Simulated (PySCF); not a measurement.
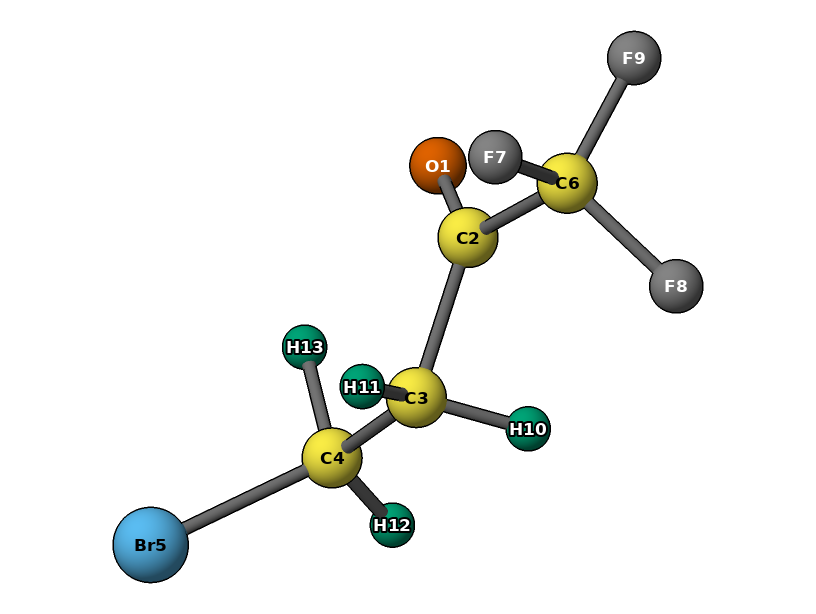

The questions are on isotropic NMR shieldings of the F atoms. Geometry: a frame of a GFN2-xTB molecular-dynamics simulation, not a minimum. Level of theory: GIAO PBE0/pcSseg-1 NMR shielding, non-relativistic, gas phase (PySCF 2.14.0).

List the isotropic NMR shieldings of the F atoms.

```json
{"atom": "F7", "σ (ppm)": "239.8"}
{"atom": "F8", "σ (ppm)": "222.2"}
{"atom": "F9", "σ (ppm)": "258.5"}
```

Cost: the PBE0/pcSseg-1 NMR shielding run behind this (13 atoms in its input) took 72 s of wall time on one thread (processor not recorded).
